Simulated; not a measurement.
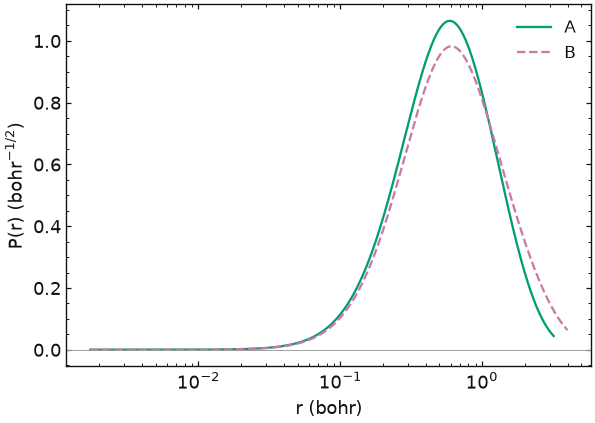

Two charge states of copper were computed: Cu³⁺ in [Ar] 3d8 (both spins equally filled); Cu⁺ in [Ar] 3d10. Method: scalar-relativistic Kohn-Sham, r2SCAN, spin-polarised, spherical densities, finite nucleus; computed with the in-house radial solver.

The plot shows P(r) = r R(r) of the 3d up orbital in both runs (large components where relativistic).

Question: Assign A and B.

Answer: A is Cu³⁺ in [Ar] 3d8 (both spins equally filled) (⟨r⟩ = 0.853 bohr, eigenvalue −49.1 eV); B is Cu⁺ in [Ar] 3d10 (⟨r⟩ = 1.01 bohr, eigenvalue −13.6 eV). Fewer electrons screen less, so the orbital shrinks.

Of two timed runs behind this, the shorter needed 0.12 s of wall time and the longer 0.14 s, on one thread (processor not recorded).
